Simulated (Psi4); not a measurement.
## Single-point calculation of SnH2ClO2

The run: single-point calculation of SnH2ClO2, multiplicity 2. Method and program: PBE0/def2-TZVP, UKS, core potentials def2 (Psi4 1.11).

The geometry comes from this level: PBE0-D4/def2-TZVP.

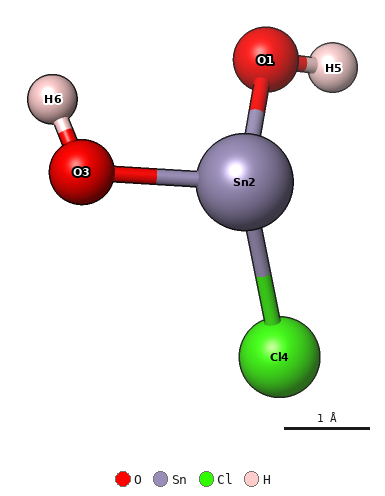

**Figure 1.** The structure as given in the input (ball-and-stick view, seen at a tilt; atoms are numbered from 1 in the order of the input). Sticks mark near contacts.

### Input (calc.dat)
```
memory 1.6 GB

molecule mol {
  0 2
  O     -0.447400     1.400500    -0.158300
  Sn     0.371800    -0.318200    -0.659700
  O      1.256500    -0.847900     1.007700
  Cl    -1.328200    -1.877100    -1.106600
  H     -1.182700     1.666400    -0.718500
  H      1.372100    -0.087800     1.589200
  symmetry c1
}

set {
  basis def2-TZVP
  reference uks
  scf_type df
  guess huckel
}

E, wfn = energy("pbe0", return_wfn=True)
```

Run on 1 thread of Intel Xeon (Sapphire Rapids), 16 GiB of memory available, shared host.

Run as:
```bash
psi4 -i calc.dat -o calc.out -n 1
```

### The program's output
```
Psi4 1.11 release

   => Loading Basis Set <=

    Name: DEF2-TZVP
    Role: ORBITAL
    Keyword: BASIS

    !!!  WARNING: ECP capability is in beta. Please check occupations closely.  !!!

         ---------------------------------------------------------
                                   SCF
                              UKS Reference
                        1 Threads,   1525 MiB Core
         ---------------------------------------------------------

  ==> Geometry <==

    Molecular point group: c1
    Full point group: C1

    Geometry (in Angstrom), charge = 0, multiplicity = 2:

       Center              X                  Y                   Z               Mass
    ------------   -----------------  -----------------  -----------------  -----------------
         O           -0.507049421227     1.894807946711     0.388789779136    15.994914619570
         SN           0.312150578773     0.176107946711    -0.112610220864   119.902201630000
         O            1.196850578773    -0.353592053289     1.554789779136    15.994914619570
         CL          -1.387849421227    -1.382792053289    -0.559510220864    34.968852682000
         H           -1.242349421227     2.160707946711    -0.171410220864     1.007825032230
         H            1.312450578773     0.406507946711     2.136289779136     1.007825032230

  Running in c1 symmetry.

  Rotational constants: A =      0.15770  B =      0.07637  C =      0.06081 [cm^-1]
  Rotational constants: A =   4727.69285  B =   2289.54357  C =   1823.17338 [MHz]
  Nuclear repulsion =  256.603148415413614

  Charge       = 0
  Multiplicity = 2
  Electrons    = 57
  Nalpha       = 29
  Nbeta        = 28

  ==> Algorithm <==

  SCF Algorithm Type is DF.
  DIIS enabled.
  MOM disabled.
  Fractional occupation disabled.
  Guess Type is HUCKEL.
  Energy threshold   = 1.00e-06
  Density threshold  = 1.00e-06
  Integral threshold = 1.00e-12

  ==> Primary Basis <==

  Basis Set: DEF2-TZVP
    Blend: DEF2-TZVP
    Number of shells: 59
    Number of basis functions: 161
    Number of Cartesian functions: 185
    Spherical Harmonics?: true
    Max angular momentum: 3

  Core potential: DEF2-TZVP
    Number of shells: 4
    Number of ECP primitives: 18
    Number of ECP core electrons: 28
    Max angular momentum: 3

  ==> DFT Potential <==

   => LibXC <=

    Version 7.1.2

   => Composite Functional: PBE0 <=

    PBE0 Hyb-GGA Exchange-Correlation Functional

    Deriv               =              1
    GGA                 =           TRUE
    Meta                =          FALSE

    Exchange Hybrid     =           TRUE
    MP2 Hybrid          =          FALSE

   => Exchange Functionals <=

    0.7500   Perdew, Burke & Ernzerhof

   => Exact (HF) Exchange <=

    0.2500               HF

   => Correlation Functionals <=

    1.0000   Perdew, Burke & Ernzerhof

   => LibXC Density Thresholds  <==

    XC_HYB_GGA_XC_PBEH:  1.00E-15

   => Molecular Quadrature <=

    Radial Scheme          =       TREUTLER
    Pruning Scheme         =           NONE
    Nuclear Scheme         =       TREUTLER

    Blocking Scheme        =         OCTREE
    BS radius alpha        =              1
    Pruning alpha          =              1
    Radial Points          =             75
    Spherical Points       =            302
    Total Points           =         130605
    Total Blocks           =           1053
    Max Points             =            256
    Max Functions          =            152
    Weights Tolerance      =       1.00E-15

   => Loading Basis Set <=

    Name: (DEF2-TZVP AUX)
    Role: JKFIT
    Keyword: DF_BASIS_SCF

  ==> Integral Setup <==

  DFHelper Memory: AOs need 0.107 GiB; user supplied 0.699 GiB.
  SCF_SUBTYPE=INCORE selected. In-core MEM_DF algorithm will be used.
  Using in-core AOs.

  ==> MemDFJK: Density-Fitted J/K Matrices <==

    J tasked:                   Yes
    K tasked:                   Yes
    wK tasked:                   No
    Memory [MiB]:               715
    Algorithm:                 Core
    Schwarz Cutoff:           1E-12
    Mask sparsity (%):       4.8378
    Fitting Condition:        1E-10

   => Auxiliary Basis Set <=

  Basis Set: (DEF2-TZVP AUX)
    Blend: DEF2-UNIVERSAL-JKFIT
    Number of shells: 146
    Number of basis functions: 536
    Number of Cartesian functions: 690
    Spherical Harmonics?: true
    Max angular momentum: 5

  Cached 100.0% of DFT collocation blocks in 0.419 [GiB].

  Minimum eigenvalue in the overlap matrix is 3.0811360986E-03.
  Reciprocal condition number of the overlap matrix is 5.8198422333E-04.
    Using symmetric orthogonalization.

  ==> Pre-Iterations <==

 WARNING: Atomic UHF is not converging! Try casting from a smaller basis or call Rob at CCMST.
   -------------------------------------------------------
    Irrep   Nso     Nmo     Nalpha   Nbeta   Ndocc  Nsocc
   -------------------------------------------------------
     A        161     161      29      28      28       1
   -------------------------------------------------------
    Total     161     161      29      28      28       1
   -------------------------------------------------------

  ==> Iterations <==

                           Total Energy        Delta E     RMS |[F,P]|

   @DF-UKS iter   1:  -825.23288181578584   -8.25233e+02   1.28296e-02 ADIIS/DIIS
   @DF-UKS iter   2:  -825.87422347178267   -6.41342e-01   3.66827e-03 ADIIS/DIIS
   @DF-UKS iter   3:  -825.90428385132270   -3.00604e-02   3.06612e-03 ADIIS/DIIS
   @DF-UKS iter   4:  -825.98127304909917   -7.69892e-02   1.10260e-03 ADIIS/DIIS
   @DF-UKS iter   5:  -825.99228193622150   -1.10089e-02   1.85780e-04 ADIIS/DIIS
   @DF-UKS iter   6:  -825.99261164672112   -3.29710e-04   3.87325e-05 DIIS
   @DF-UKS iter   7:  -825.99262576255342   -1.41158e-05   2.14577e-05 DIIS
   @DF-UKS iter   8:  -825.99263084521419   -5.08266e-06   7.98285e-06 DIIS
   @DF-UKS iter   9:  -825.99263146670933   -6.21495e-07   3.21362e-06 DIIS
   @DF-UKS iter  10:  -825.99263161221972   -1.45510e-07   9.87668e-07 DIIS
  Energy and wave function converged.

  ==> Post-Iterations <==

   Electrons on quadrature grid:
      Nalpha   =   28.9999870677 ; deviation = -1.293e-05
      Nbeta    =   27.9999878353 ; deviation = -1.216e-05
      Ntotal   =   56.9999749030 ; deviation = -2.510e-05

   @Spin Contamination Metric:   4.719132377E-03
   @S^2 Expected:                7.500000000E-01
   @S^2 Observed:                7.547191324E-01
   @S   Expected:                5.000000000E-01
   @S   Observed:                5.000000000E-01

    Orbital Energies [Eh]
    ---------------------

    Alpha Occupied:

       1A   -101.697402     2A    -19.222056     3A    -19.219529
       4A     -9.523506     5A     -7.256900     6A     -7.250215
       7A     -7.249976     8A     -5.185196     9A     -3.520288
      10A     -3.516844    11A     -3.515462    12A     -1.107949
      13A     -1.098334    14A     -1.085271    15A     -1.081729
      16A     -1.080585    17A     -1.015191    18A     -0.990914
      19A     -0.831169    20A     -0.560370    21A     -0.507113
      22A     -0.449973    23A     -0.389350    24A     -0.381820
      25A     -0.369901    26A     -0.346523    27A     -0.338259
      28A     -0.336309    29A     -0.264480

    Alpha Virtual:

      30A     -0.015008    31A     -0.006397    32A     -0.003193
      33A      0.065034    34A      0.086922    35A      0.102146
      36A      0.121427    37A      0.138890    38A      0.200285
      39A      0.218345    40A      0.224561    41A      0.234317
      42A      0.252920    43A      0.271574    44A      0.366577
      45A      0.379387    46A      0.381935    47A      0.402040
      48A      0.423394    49A      0.438603    50A      0.467984
      51A      0.479678    52A      0.492828    53A      0.510330
      54A      0.519219    55A      0.535218    56A      0.562238
      57A      0.573163    58A      0.619076    59A      0.636204
      60A      0.673456    61A      0.684051    62A      0.742085
      63A      0.751431    64A      0.768795    65A      0.791364
      66A      0.845966    67A      0.874889    68A      0.890476
      69A      0.895136    70A      0.961256    71A      0.990375
      72A      1.040838    73A      1.094347    74A      1.106696
      75A      1.126736    76A      1.178940    77A      1.263386
      78A      1.291843    79A      1.335178    80A      1.475963
      81A      1.520924    82A      1.638312    83A      1.667171
      84A      1.744546    85A      1.764119    86A      1.776047
      87A      1.797377    88A      1.802741    89A      1.874680
      90A      1.893263    91A      1.928843    92A      1.981948
      93A      2.071217    94A      2.077296    95A      2.085800
      96A      2.095586    97A      2.096716    98A      2.100799
      99A      2.127437   100A      2.137227   101A      2.169055
     102A      2.219330   103A      2.242561   104A      2.250811
     105A      2.257345   106A      2.275739   107A      2.300147
     108A      2.369838   109A      2.385937   110A      2.413559
     111A      2.468907   112A      2.481720   113A      2.503912
     114A      2.546448   115A      2.583552   116A      2.653950
     117A      2.665557   118A      2.682013   119A      2.714592
     120A      2.865943   121A      2.898970   122A      3.084685
     123A      3.271308   124A      3.640323   125A      3.772036
     126A      3.790050   127A      5.111835   128A      5.127413
     129A      5.139716   130A      5.145558   131A      5.168751
     132A      5.176808   133A      5.195299   134A      5.208387
     135A      5.399615   136A      5.404216   137A      5.435207
     138A      5.441311   139A      6.169748   140A      6.179952
     141A      6.337259   142A      6.356008   143A      6.425704
     144A      6.438151   145A      6.441697   146A      6.496561
     147A      6.719838   148A      6.726156   149A      6.971758
     150A      6.989346   151A     10.759334   152A     10.763718
     153A     10.928714   154A     24.934299   155A     36.338040
     156A     36.851563   157A     36.977422   158A     36.994031
     159A     43.446545   160A     43.525867   161A    113.606529

    Beta Occupied:

       1A   -101.695910     2A    -19.217593     3A    -19.215080
       4A     -9.522138     5A     -7.252668     6A     -7.249166
       7A     -7.248945     8A     -5.182736     9A     -3.517428
      10A     -3.514805    11A     -3.514249    12A     -1.102964
      13A     -1.093744    14A     -1.080684    15A     -1.078605
      16A     -1.077050    17A     -1.005194    18A     -0.981437
      19A     -0.821844    20A     -0.548170    21A     -0.501092
      22A     -0.437076    23A     -0.369189    24A     -0.364173
      25A     -0.359306    26A     -0.336372    27A     -0.334154
      28A     -0.332821

    Beta Virtual:

      29A     -0.159137    30A      0.000935    31A      0.005891
      32A      0.013762    33A      0.072314    34A      0.094970
      35A      0.113310    36A      0.131101    37A      0.145849
      38A      0.212879    39A      0.229970    40A      0.233424
      41A      0.243638    42A      0.263472    43A      0.279192
      44A      0.371278    45A      0.384093    46A      0.391164
      47A      0.405828    48A      0.426115    49A      0.442384
      50A      0.473557    51A      0.489584    52A      0.500598
      53A      0.514445    54A      0.524863    55A      0.541712
      56A      0.566234    57A      0.579605    58A      0.625962
      59A      0.641355    60A      0.688239    61A      0.692198
      62A      0.752285    63A      0.761035    64A      0.780964
      65A      0.802452    66A      0.852103    67A      0.887301
      68A      0.899113    69A      0.901112    70A      0.979402
      71A      1.006547    72A      1.056942    73A      1.104780
      74A      1.116525    75A      1.140822    76A      1.190149
      77A      1.272432    78A      1.294074    79A      1.338197
      80A      1.480246    81A      1.524464    82A      1.640394
      83A      1.669868    84A      1.752624    85A      1.769980
      86A      1.778319    87A      1.802849    88A      1.808770
      89A      1.882013    90A      1.898516    91A      1.937205
      92A      1.987295    93A      2.075148    94A      2.081750
      95A      2.088602    96A      2.097444    97A      2.098594
      98A      2.104649    99A      2.132287   100A      2.143381
     101A      2.175758   102A      2.224396   103A      2.248282
     104A      2.255298   105A      2.259916   106A      2.279014
     107A      2.306109   108A      2.377589   109A      2.393213
     110A      2.419580   111A      2.475839   112A      2.489069
     113A      2.511906   114A      2.552525   115A      2.589588
     116A      2.658005   117A      2.670058   118A      2.689931
     119A      2.723278   120A      2.872745   121A      2.905362
     122A      3.092632   123A      3.280373   124A      3.648715
     125A      3.775370   126A      3.794471   127A      5.118579
     128A      5.134486   129A      5.146706   130A      5.152538
     131A      5.178677   132A      5.186811   133A      5.205644
     134A      5.218326   135A      5.402208   136A      5.409054
     137A      5.440265   138A      5.448931   139A      6.175164
     140A      6.184612   141A      6.345731   142A      6.365737
     143A      6.436319   144A      6.451218   145A      6.455402
     146A      6.506180   147A      6.732700   148A      6.738512
     149A      6.976573   150A      6.994351   151A     10.761437
     152A     10.764857   153A     10.934222   154A     24.936519
     155A     36.339124   156A     36.856434   157A     36.979279
     158A     36.994763   159A     43.450552   160A     43.529864
     161A    113.606872

    Final Occupation by Irrep:
              A
    DOCC [    28 ]
    SOCC [     1 ]
    NA   [    29 ]
    NB   [    28 ]

  @DF-UKS Final Energy:  -825.99263161221972

   => Energetics <=

    Nuclear Repulsion Energy =            256.6031484154136137
    One-Electron Energy =               -1732.5696566681745026
    Two-Electron Energy =                 698.5335737537977820
    DFT Exchange-Correlation Energy =     -48.5596971132566324
    Empirical Dispersion Energy =           0.0000000000000000
    VV10 Nonlocal Energy =                  0.0000000000000000
    Total Energy =                       -825.9926316122197250

  UHF NO Occupations:
  HONO-2 :   27  A 1.9994249
  HONO-1 :   28  A 1.9988339
  HONO-0 :   29  A 1.0000000
  LUNO+0 :   30  A 0.0011661
  LUNO+1 :   31  A 0.0005751
  LUNO+2 :   32  A 0.0003987
  LUNO+3 :   33  A 0.0000502

Computation Completed

Properties will be evaluated at   0.000000,   0.000000,   0.000000 [a0]

Properties computed using the SCF density matrix

 Multipole Moments:

 ------------------------------------------------------------------------------------
     Multipole            Electronic (a.u.)      Nuclear  (a.u.)        Total (a.u.)
 ------------------------------------------------------------------------------------

 L = 1.  Multiply by 2.5417464519 to convert [e a0] to [Debye]
 Dipole X            :         21.3263681          -21.0470458            0.2793223
 Dipole Y            :          9.7454984           -8.9500208            0.7954776
 Dipole Z            :        -10.9436343           10.4396359           -0.5039984
 Magnitude           :                                                    0.9822525

 ------------------------------------------------------------------------------------

	total time  =         10 seconds =       0.17 minutes

    Psi4 run time: 0:00:10.00
```

### Results in brief

- outcome: converged
- total energy: −825.992632 hartree
- basis functions: 161
- ⟨S²⟩: 0.755
- dipole moment: 2.50 D
- wall time: 11 s
- peak memory: 0.75 GiB
